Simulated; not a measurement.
# Zn2GeO3: a trial structure relaxed, part 3 of 3

Where does this trial cell of Zn2GeO3 go when cell and atoms are let free?

DFT PBE, scalar-relativistic, plane waves, PAW. Earlier steps stand in the parts before.

## 4. Full relaxation

The end of the coarse run is made exact in the group found at a tolerance of 0.06 Å and reduced to its primitive cell.

The input, input.yaml:

```yaml
crystal:
  lattice:
    - [3.7668636922, 0.0, 0.0]
    - [-1.8834318461, 3.26219965, 0.0]
    - [0.0, 0.0, 8.329661166]
  atoms:
    - { symbol: Zn, position: [0.0, 0.0, 0.2826568129] }
    - { symbol: Zn, position: [0.0, 0.0, 0.7173431871] }
    - { symbol: Ge, position: [0.0, 0.0, 0.0] }
    - { symbol: O, position: [0.3333333333, 0.6666666667, 0.5] }
    - { symbol: O, position: [0.6666666667, 0.3333333333, 0.5] }
    - { symbol: O, position: [0.0, 0.0, 0.5] }
basis:
  ecutwfc: 420
kpoints:
  mp_grid: { grid: [12, 12, 6] }
hamiltonian:
  xc: pbe
scf:
  occupations: { method: gaussian, width: 0.1 }
output:
  forces: true
  stress: true
  eigenvalues: true
relax:
  adjacent_minimum: "off"
  f_tol: 0.01
  max_steps: 80
  cell: { stress_tol: 0.05 }
```

Command:

```console
$ dft run input.yaml --threads 1 --pin off --max-ram 2560MiB --backend cpu --events-out ev --progress --plain --runs-dir out
```

Output:

```text
Warning: RAYON_NUM_THREADS=1 ignored (pool sized by the plan → 1); use --threads N
Engine: dft, x86_64-unknown-linux-gnu
Pseudopotentials: kind: paw
Pseudopotential: Zn, paw, valence charge 12, recommended cutoff 420 eV (normal), Zn.paw
Pseudopotential: Ge, paw, valence charge 14, recommended cutoff 420 eV (normal), Ge.paw
Pseudopotential: O, paw, valence charge 6, recommended cutoff 420 eV (normal), O.paw
Functional definition: PBE
  parameter kappa = 0.804
  parameter beta = 0.06672455060314922
  exchange = pbe_x(kappa = kappa, mu = beta*pi^2/3)
  correlation = pbe_c(beta = beta)
Crystal: 6 atoms, lattice volume = 102.357 Å³
Basis set: ecut = 420 eV, 2019 PW (Γ), exchange–correlation on 54×54×120 points (8 copies of the dense FFT grid, shifted against one another)
Bands: 34, of which v1, the nominal top of the filled ones, is band 28 counted from 1 (27 counted from 0)
Symmetry: 24 space group operations
Space group: P6/mmm (ITA 191), of the structure as read, at distance tolerance 4.7e-5 Å
k-points: 76 of 864
Non-local potential: Zn, projectors of the file, l = 0: 2, l = 1: 2, l = 2: 3, l = 3: 1
Non-local potential: Ge, projectors of the file, l = 0: 2, l = 1: 2, l = 2: 3, l = 3: 1
Non-local potential: O, projectors of the file, l = 0: 2, l = 1: 2, l = 2: 1
PAW form: soft (Blöchl's): semilocal exchange-correlation on the pseudo side does not see the compensation charge
PAW one-centre angular grid: Zn, 590 points (default); XC on 64 Gauss nodes
PAW one-centre angular grid: Ge, 590 points (default); XC on 64 Gauss nodes
PAW one-centre angular grid: O, 110 points (default); XC on 64 Gauss nodes
Initial density: superposition of atomic densities (neutral atoms: chi_scale 0, normalization atom), corrected by the library's trained network
Initial wavefunctions: pseudopotential atomic-orbital guess
Functional: x = pbe(κ = 0.804, μ = 0.2195149727645171), c = pbe(β = 0.06672455060314922)
SCF iter   1: F=—  HF=-12623.091255 eV  |F-HF|=—  |Δ(HF+E_count)|=         —  Δρ=9.82e-3  dr2=1.83e-1  ethr=1.77e-3  ⟨swp⟩=5.6  Hψ=11020  notcnv=0
preconditioner: auto → LDOS  [metal: Δε(μ)=0.038 eV  Ē_g=12.289 eV  σ=0.100 eV  W_gap=0.21  n_scr=36 (ndim 8)  ℏωp=27.5 eV  f_vac=0.017  D(μ)=3.97/eV (n_scr^D=36)  β→1.0]
SCF iter   2: F=—  HF=-12623.076838 eV  |F-HF|=—  |Δ(HF+E_count)|=   1.44e-2  Δρ=5.01e-3  dr2=3.39e-2  ethr=3.27e-4  ⟨swp⟩=1.8  Hψ=3293  notcnv=0  defer=69
SCF iter   3: F=—  HF=-12623.076902 eV  |F-HF|=—  |Δ(HF+E_count)|=   6.32e-5  Δρ=3.80e-3  dr2=1.11e-2  ethr=6.05e-5  ⟨swp⟩=2.0  Hψ=3956  notcnv=0  defer=69
SCF iter   4: F=—  HF=-12623.074674 eV  |F-HF|=—  |Δ(HF+E_count)|=   2.23e-3  Δρ=2.13e-3  dr2=4.59e-3  ethr=1.99e-5  ⟨swp⟩=2.0  Hψ=3593  notcnv=0  defer=61
SCF iter   5: F=—  HF=-12623.074343 eV  |F-HF|=—  |Δ(HF+E_count)|=   3.31e-4  Δρ=8.59e-4  dr2=7.89e-4  ethr=8.19e-6  ⟨swp⟩=1.0  Hψ=3111  notcnv=0  defer=8
SCF iter   6: F=—  HF=-12623.074296 eV  |F-HF|=—  |Δ(HF+E_count)|=   4.68e-5  Δρ=1.99e-4  dr2=5.79e-5  ethr=1.41e-6  ⟨swp⟩=1.1  Hψ=2515  notcnv=0  defer=8
SCF iter   7: F=—  HF=-12623.073635 eV  |F-HF|=—  |Δ(HF+E_count)|=   6.61e-4  Δρ=2.98e-5  dr2=9.45e-7  ethr=1.03e-7  ⟨swp⟩=2.4  Hψ=4485  notcnv=0  defer=8
SCF iter   8: F=-12623.073635 eV  HF=-12623.073635 eV  |F-HF|=4.19e-9  |Δ(HF+E_count)|=   2.40e-7  Δρ=8.06e-6  dr2=6.57e-8  ethr=1.79e-10  ⟨swp⟩=6.6  Hψ=12125  notcnv=0
SCF 1 converged in 8 iterations: F = -12623.073635 eV  dr2 = 6.57e-8
relax step   1: F+E_penalty+E_count = -12623.07363478 eV  Δ(F+E_penalty+E_count) = +0.000e0 eV  max|allowed force component| = 7.261e-2 eV/Å  Δτ_max = 0.0000 Å  P = -0.452 GPa  Ω = 102.357 Å³  (8 SCF iters, dr2 threshold 1.00e-7 eV, accepted)
Crystal: 6 atoms, lattice volume = 102.403 Å³
Initial density: handed on by an earlier stage of this run
Initial wavefunctions: those handed on with the density
iter 1 solved again at ethr=1.76e-5 eV; its pass at ethr=3.10e-3 eV (dr2=9.88e-3 eV) is discarded
SCF iter   1: F=—  HF=-12623.079864 eV  |F-HF|=—  |Δ(HF+E_count)|=         —  Δρ=1.99e-3  dr2=9.73e-3  ethr=1.76e-5  ⟨swp⟩=2.0  Hψ=11490  notcnv=0
preconditioner: auto → LDOS  [metal: Δε(μ)=0.041 eV  Ē_g=12.282 eV  σ=0.100 eV  W_gap=0.23  n_scr=36 (ndim 8)  ℏωp=27.5 eV  f_vac=0.018  D(μ)=4.28/eV (n_scr^D=36)  β→1.0]
SCF iter   2: F=—  HF=-12623.079011 eV  |F-HF|=—  |Δ(HF+E_count)|=   8.54e-4  Δρ=7.79e-4  dr2=4.33e-4  ethr=1.74e-5  ⟨swp⟩=1.2  Hψ=2619  notcnv=0
SCF iter   3: F=—  HF=-12623.078558 eV  |F-HF|=—  |Δ(HF+E_count)|=   4.53e-4  Δρ=9.95e-4  dr2=5.84e-4  ethr=7.73e-7  ⟨swp⟩=2.0  Hψ=4166  notcnv=0
SCF iter   4: F=—  HF=-12623.078269 eV  |F-HF|=—  |Δ(HF+E_count)|=   2.89e-4  Δρ=2.35e-4  dr2=5.49e-5  ethr=7.73e-7  ⟨swp⟩=2.0  Hψ=3849  notcnv=0
SCF iter   5: F=—  HF=-12623.078266 eV  |F-HF|=—  |Δ(HF+E_count)|=   2.85e-6  Δρ=9.00e-5  dr2=9.02e-6  ethr=9.81e-8  ⟨swp⟩=1.2  Hψ=2601  notcnv=0
SCF iter   6: F=-12623.078265 eV  HF=-12623.078266 eV  |F-HF|=8.79e-7  |Δ(HF+E_count)|=   4.38e-7  Δρ=2.68e-5  dr2=4.88e-7  ethr=1.07e-9  ⟨swp⟩=3.0  Hψ=9773  notcnv=0
SCF 2 converged in 6 iterations: F = -12623.078265 eV  dr2 = 4.88e-7
relax step   2: F+E_penalty+E_count = -12623.07826477 eV  Δ(F+E_penalty+E_count) = -4.630e-3 eV  max|allowed force component| = 8.913e-2 eV/Å  Δτ_max = 0.0021 Å  P = -0.355 GPa  Ω = 102.403 Å³  energy of the carried Pulay correction = -1.124e-4 eV  (6 SCF iters, dr2 threshold 6.00e-7 eV, accepted)
Crystal: 6 atoms, lattice volume = 103.156 Å³
Basis set: ecut = 420 eV, 1983 PW (Γ), exchange–correlation on 54×54×120 points (8 copies of the dense FFT grid, shifted against one another)
iter 1 solved again at ethr=9.23e-4 eV; its pass at ethr=3.10e-3 eV (dr2=5.17e-1 eV) is discarded
SCF iter   1: F=—  HF=-12623.118163 eV  |F-HF|=—  |Δ(HF+E_count)|=         —  Δρ=1.32e-2  dr2=5.26e-1  ethr=9.23e-4  ⟨swp⟩=1.0  Hψ=12800  notcnv=0
preconditioner: auto → LDOS  [metal: Δε(μ)=0.015 eV  Ē_g=12.319 eV  σ=0.100 eV  W_gap=0.08  n_scr=36 (ndim 8)  ℏωp=27.4 eV  f_vac=0.028  D(μ)=3.32/eV (n_scr^D=24)  β→1.0]
SCF iter   2: F=—  HF=-12623.073798 eV  |F-HF|=—  |Δ(HF+E_count)|=   4.44e-2  Δρ=2.85e-3  dr2=1.90e-2  ethr=9.23e-4  ⟨swp⟩=2.1  Hψ=2961  notcnv=0
SCF iter   3: F=—  HF=-12623.076249 eV  |F-HF|=—  |Δ(HF+E_count)|=   2.45e-3  Δρ=3.17e-3  dr2=6.42e-3  ethr=3.39e-5  ⟨swp⟩=2.0  Hψ=4782  notcnv=0  defer=29
SCF iter   4: F=—  HF=-12623.073502 eV  |F-HF|=—  |Δ(HF+E_count)|=   2.75e-3  Δρ=1.14e-3  dr2=9.67e-4  ethr=1.15e-5  ⟨swp⟩=2.0  Hψ=4016  notcnv=0  defer=29
SCF iter   5: F=—  HF=-12623.073162 eV  |F-HF|=—  |Δ(HF+E_count)|=   3.40e-4  Δρ=2.57e-4  dr2=5.08e-5  ethr=1.73e-6  ⟨swp⟩=2.0  Hψ=3646  notcnv=0  defer=29
SCF iter   6: F=—  HF=-12623.072569 eV  |F-HF|=—  |Δ(HF+E_count)|=   5.92e-4  Δρ=8.73e-5  dr2=7.44e-6  ethr=9.07e-8  ⟨swp⟩=2.0  Hψ=4562  notcnv=0  defer=29
SCF iter   7: F=—  HF=-12623.072569 eV  |F-HF|=—  |Δ(HF+E_count)|=   4.08e-7  Δρ=3.19e-5  dr2=1.05e-6  ethr=1.33e-8  ⟨swp⟩=2.5  Hψ=4548  notcnv=0  defer=29
SCF iter   8: F=-12623.072569 eV  HF=-12623.072569 eV  |F-HF|=8.39e-8  |Δ(HF+E_count)|=   1.71e-7  Δρ=9.72e-6  dr2=9.95e-8  ethr=1.07e-9  ⟨swp⟩=7.4  Hψ=10902  notcnv=0
SCF 3 converged in 8 iterations: F = -12623.072569 eV  dr2 = 9.95e-8
relax step   3: F+E_penalty+E_count = -12623.07256893 eV  Δ(F+E_penalty+E_count) = +5.696e-3 eV  max|allowed force component| = 3.918e-1 eV/Å  Δτ_max = 0.0107 Å  P = +0.531 GPa  Ω = 103.156 Å³  energy of the carried Pulay correction = -1.939e-3 eV  (8 SCF iters, dr2 threshold 6.00e-7 eV, rejected (line search))
[... 15 lines left out ...]
relax step   4: F+E_penalty+E_count = -12623.08432667 eV  Δ(F+E_penalty+E_count) = -6.062e-3 eV  max|allowed force component| = 7.259e-2 eV/Å  Δτ_max = 0.0026 Å  P = -0.058 GPa  Ω = 102.544 Å³  energy of the carried Pulay correction = -4.560e-4 eV  (11 SCF iters, accepted)
[... 11 lines left out ...]
relax step   5: F+E_penalty+E_count = -12623.08376011 eV  Δ(F+E_penalty+E_count) = +5.666e-4 eV  max|allowed force component| = 3.871e-2 eV/Å  Δτ_max = 0.0036 Å  P = -0.007 GPa  Ω = 102.896 Å³  energy of the carried Pulay correction = -1.310e-3 eV  (7 SCF iters, dr2 threshold 4.26e-7 eV, accepted)
[... 11 lines left out ...]
relax step   6: F+E_penalty+E_count = -12623.08427733 eV  Δ(F+E_penalty+E_count) = -5.172e-4 eV  max|allowed force component| = 2.482e-3 eV/Å  Δτ_max = 0.0013 Å  P = -0.028 GPa  Ω = 102.762 Å³  energy of the carried Pulay correction = -9.845e-4 eV  (7 SCF iters, dr2 threshold 1.19e-7 eV, accepted)
[... 11 lines left out ...]
relax step   7: F+E_penalty+E_count = -12623.08512708 eV  Δ(F+E_penalty+E_count) = -8.497e-4 eV  max|allowed force component| = 3.302e-3 eV/Å  Δτ_max = 0.0000 Å  P = -0.010 GPa  Ω = 102.762 Å³  stress off target by 5.10e-2 GPa  SCF on the basis re-selected at this cell (its energy is not comparable with the rows above)  (7 SCF iters)
[... 10 lines left out ...]
relax step   8: F+E_penalty+E_count = -12623.08514142 eV  Δ(F+E_penalty+E_count) = -1.434e-5 eV  max|allowed force component| = 7.881e-4 eV/Å  Δτ_max = 0.0000 Å  P = +0.005 GPa  Ω = 102.762 Å³  energy of the carried Pulay correction = +1.042e-5 eV  (6 SCF iters, dr2 threshold 6.50e-9 eV, accepted)
iter 1 solved again at ethr=8.18e-8 eV; its pass at ethr=3.10e-3 eV (dr2=4.58e-5 eV) is discarded
SCF iter   1: F=—  HF=-12623.085833 eV  |F-HF|=—  |Δ(HF+E_count)|=         —  Δρ=1.45e-5  dr2=8.72e-8  ethr=8.18e-8  ⟨swp⟩=2.3  Hψ=16398  notcnv=0
preconditioner: auto → LDOS  [metal: Δε(μ)=0.015 eV  Ē_g=12.317 eV  σ=0.100 eV  W_gap=0.08  n_scr=36 (ndim 8)  ℏωp=27.4 eV  f_vac=0.027  D(μ)=4.10/eV (n_scr^D=36)  β→1.0]
SCF iter   2: F=—  HF=-12623.085156 eV  |F-HF|=—  |Δ(HF+E_count)|=   6.77e-4  Δρ=1.54e-5  dr2=1.14e-7  ethr=1.56e-10  ⟨swp⟩=3.0  Hψ=6178  notcnv=0
SCF iter   3: F=—  HF=-12623.085156 eV  |F-HF|=—  |Δ(HF+E_count)|=   1.09e-8  Δρ=7.47e-6  dr2=2.42e-8  ethr=1.56e-10  ⟨swp⟩=2.6  Hψ=4468  notcnv=0
SCF iter   4: F=—  HF=-12623.085156 eV  |F-HF|=—  |Δ(HF+E_count)|=  9.28e-10  Δρ=5.85e-6  dr2=1.52e-8  ethr=4.32e-11  ⟨swp⟩=1.0  Hψ=2584  notcnv=0
SCF iter   5: F=—  HF=-12623.085156 eV  |F-HF|=—  |Δ(HF+E_count)|=  2.00e-10  Δρ=4.77e-6  dr2=1.03e-8  ethr=2.71e-11  ⟨swp⟩=1.0  Hψ=2584  notcnv=0
SCF iter   6: F=—  HF=-12623.085156 eV  |F-HF|=—  |Δ(HF+E_count)|=  1.02e-10  Δρ=4.10e-6  dr2=7.55e-9  ethr=1.83e-11  ⟨swp⟩=1.0  Hψ=2584  notcnv=0
SCF iter   7: F=—  HF=-12623.085156 eV  |F-HF|=—  |Δ(HF+E_count)|=  2.15e-10  Δρ=1.20e-6  dr2=6.24e-10  ethr=1.35e-11  ⟨swp⟩=2.0  Hψ=4094  notcnv=0
SCF iter   8: F=-12623.085156 eV  HF=-12623.085156 eV  |F-HF|=7.28e-12  |Δ(HF+E_count)|=  5.82e-11  Δρ=1.18e-7  dr2=9.79e-12  ethr=1.00e-12  ⟨swp⟩=2.9  Hψ=9211  notcnv=0
SCF 9 converged in 8 iterations: F = -12623.085156 eV  dr2 = 9.79e-12
relax step   9: F+E_penalty+E_count = -12623.08515551 eV  Δ(F+E_penalty+E_count) = -1.409e-5 eV  max|allowed force component| = 7.883e-4 eV/Å  Δτ_max = 0.0000 Å  P = +0.005 GPa  Ω = 102.762 Å³  stress off target by 7.14e-3 GPa  SCF on the basis re-selected at this cell (its energy is not comparable with the rows above)  (8 SCF iters)
basis re-selected at this cell: Δ(F+E_penalty+E_count) = -1.409e-5 eV, ΔP = +0.000 GPa vs the last step (what re-selecting the basis moved, of the pressure what is left beyond the Pulay correction that the steps carried, after the strain that the cell walked since its last selection, with what the two solves' SCF thresholds leave and, on support functions, any second-order correction that the steps lacked; it is no measure of the basis error at this ecutwfc). This SCF's stress stands 7.14e-3 GPa from its target on what of the cell is left free (relax.cell.stress_tol is 5.00e-2 GPa) and its largest allowed force component is 7.88e-4 eV/Å (relax.f_tol is 1.00e-2 eV/Å): within both
SCF converged after 8 iterations
Free energy (F): -12623.085156 eV
Harris-Foulkes:  -12623.085156 eV  (|F-HF|=7.28e-12)
Internal energy: -12623.064676 eV  (E = F + TS)
E sigma→0 (E₀):  -12623.074916 eV
Entropy (-TS):   -0.020480 eV (-3.413 meV/atom)
Fermi energy:    5.191685 eV
--- Per-component energies (eV) ---
  E_band       = -271.910942
  E_kinetic    = 877.125618
  E_local      = -7918.565392  (includes V_loc(G=0)·N_el)
  E_nonlocal   = 1791.290673
  E_hartree    = 3311.090766
  E_xc         = -562.088308
  E_vxc        = -438.440654  (∫ρ·V_xc dr)
  E_paw        = -6143.624478  (= ΣΔE_a)
  E_vpaw       = -1205.508847  (= ΣTr[D̂ρ^β])
  E_aug_tail   = 0.006059  (compensation charges beyond the density's cutoff)
  E_ewald      = -3978.299613
  E_smearing   = -0.020480  (= −TS)
  E_closure    = -0.000000  (closes the sum)
  Σ components = -12623.085156   (vs F -12623.085156, Δ=0.00e0)
--- Forces (eV/Å), atoms counted from 1 ---
  atom   1  Zn     0.00000000     0.00000000     0.00078833
  atom   2  Zn     0.00000000     0.00000000    -0.00078833
  atom   3  Ge     0.00000000    -0.00000000     0.00000000
  atom   4  O      0.00000000    -0.00000000     0.00000000
  atom   5  O      0.00000000     0.00000000     0.00000000
  atom   6  O     -0.00000000     0.00000000     0.00000000
  max |Σ_I F_I| component: 9.25e-18 eV/Å
--- Stress (GPa, compression-positive) ---
        0.003512       0.000000       0.000000
        0.000000       0.003512       0.000000
        0.000000       0.000000       0.007142
  P = ⅓ Tr σ = 0.0047 GPa (0.047 kbar)
--- Band table (eV; the first three rows and the last of 76) ---
  k-point 0: bands = ["-19.6583", "-19.6583", "-19.5716", "-19.5590", "-19.5590", "-15.1038", "-11.1754", "-10.0123", "-4.2422", "-3.5253", "-2.1128", "-2.1128", "-1.8152", "-1.8152", "-1.7842", "-1.7842", "-1.7460", "-1.7460", "-1.4032", "-0.9851", "1.2165", "1.2165", "1.5665", "1.6515", "1.6515", "3.7141", "4.5647", "4.8066", "7.0011", "7.0011", "8.1021", "8.1021", "11.2505", "11.8648"]
  k-point 1: bands = ["-19.6583", "-19.6583", "-19.5716", "-19.5590", "-19.5590", "-15.1038", "-11.1754", "-10.0123", "-4.3667", "-3.3147", "-2.1087", "-2.1087", "-1.8151", "-1.8151", "-1.7844", "-1.7844", "-1.7513", "-1.7513", "-1.4524", "-0.9571", "1.2194", "1.2194", "1.2967", "1.6516", "1.6516", "3.6914", "4.5651", "5.2539", "7.0020", "7.0020", "8.0849", "8.0849", "10.6853", "11.8756"]
  k-point 2: bands = ["-19.6583", "-19.6583", "-19.5716", "-19.5590", "-19.5590", "-15.1039", "-11.1754", "-10.0123", "-4.5293", "-2.9443", "-2.1002", "-2.1002", "-1.8149", "-1.8149", "-1.7846", "-1.7846", "-1.7625", "-1.7625", "-1.5763", "-0.8975", "0.8300", "1.2247", "1.2247", "1.6513", "1.6513", "3.6723", "4.5648", "6.1907", "7.0039", "7.0039", "8.0510", "8.0510", "9.5843", "11.8837"]
  k-point 75: bands = ["-19.6542", "-19.6542", "-19.5673", "-19.5614", "-19.5614", "-13.7690", "-11.8190", "-11.8190", "-3.8736", "-2.0349", "-2.0349", "-1.9350", "-1.8354", "-1.8354", "-1.7717", "-1.7717", "-1.7439", "-1.7439", "-1.7102", "0.7362", "1.2775", "1.2775", "1.4399", "2.6491", "2.8030", "2.8030", "4.3096", "4.3096", "5.7131", "5.7131", "6.0974", "8.1243", "8.1243", "8.6699"]
--- Relaxed structure (7 steps of the walk, 6 accepted, 2 SCFs on fresh bases) ---
  F+E_penalty+E_count = -12623.08515551 eV   max|allowed force component| = 7.883e-4 eV/Å   (the final SCF, on the basis selected at the relaxed cell)
  cell:  # Å, volume = 102.7615 Å³
    - [3.799026316135345, 0.0, 0.0]
    - [-1.8995131580676725, 3.2900532994188203, 0.0]
    - [0.0, 0.0, 8.22157966854519]
  atoms:
    - { symbol: Zn, position: [4.657070317306399e-35, 1.5528163609218906e-35, 0.28237597519231133] }
    - { symbol: Zn, position: [7.366200383619167e-35, 4.627700243935532e-35, 0.7176240248076885] }
    - { symbol: Ge, position: [5.423583620759027e-35, 2.659774558806801e-35, -8.677441181809406e-21] }
    - { symbol: O, position: [0.33333333333333326, 0.6666666666666666, 0.49999999999999994] }
    - { symbol: O, position: [0.6666666666666667, 0.33333333333333326, 0.49999999999999994] }
    - { symbol: O, position: [4.2490448104990044e-35, 2.5675280423163926e-35, 0.49999999999999994] }
```

Wall time 94 s (1 thread of Intel Xeon Platinum 8488C (Sapphire Rapids), shared host); peak memory 0.56 GiB.

Relaxation path:

```csv
step,E - E(step 1) (eV/cell),largest force component (eV/Å),pressure (GPa),volume (Å³)
1,0.0000,0.0726,-0.45,102.36
2,-0.0046,0.0891,-0.36,102.40
3,0.0011,0.3918,0.53,103.16
4,-0.0107,0.0726,-0.06,102.54
5,-0.0101,0.0387,-0.01,102.90
6,-0.0106,0.0025,-0.03,102.76
7,-0.0115,0.0033,-0.01,102.76
8,-0.0115,0.0008,0.00,102.76
9,-0.0115,0.0008,0.00,102.76
```

Step 1 is the start. Steps 7, 9 each repeat the geometry before them on a plane-wave basis chosen anew, so the energy can jump there without any move. Step 3 was tried and not accepted.

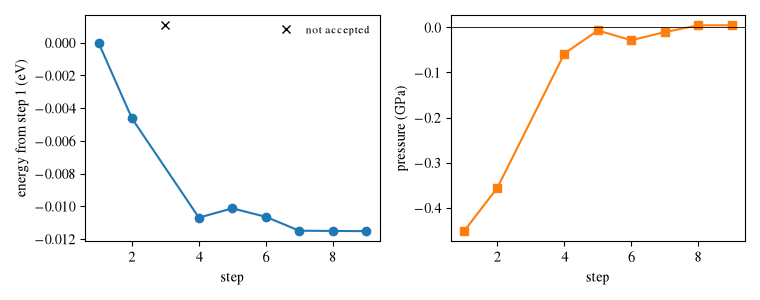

Energy and pressure along the relaxation.

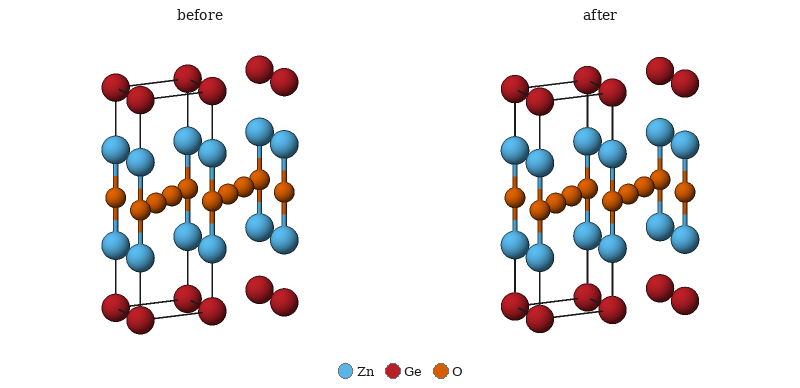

Before and after, at one scale.

|  | before | after | change |
| --- | --- | --- | --- |
| a (Å) | 3.767 | 3.799 | +0.9 % |
| b (Å) | 3.767 | 3.799 | +0.9 % |
| c (Å) | 8.330 | 8.222 | -1.3 % |
| volume (Å³/atom) | 17.06 | 17.13 | +0.4 % |
| shortest distance (Å) | 1.810 | 1.789 | -1.2 % |
| space group (0.01 Å) | P6/mmm | P6/mmm | same |

The run keeps the 24 symmetry operations of the start, so it could not have lowered the symmetry.

## 5. Results

The summary covers parts 1 to 3. Changes of volume or cell count from the first structure of part 1.

| quantity | value |
| --- | --- |
| symmetry at the end (tolerance 0.05 Å) | space group P6/mmm (No. 191) |
| conventional cell | a = 3.799 Å, b = 3.799 Å, c = 8.222 Å, α = 90.00°, β = 90.00°, γ = 120.00° |
| volume | 17.13 Å³/atom |
| energy over the elements (uncorrected; H, N, O, F and Cl as molecules) | +0.81 eV/atom |
| gap on the mesh | none (metal) |

What this shows: The space group P6/mmm (No. 191) is kept, and the volume per atom grows by 26.7 % from the first guess. The formation energy is positive, so the separate elements lie lower. No finished test with a distortion of lower symmetry is shown, so the end may be a saddle point.
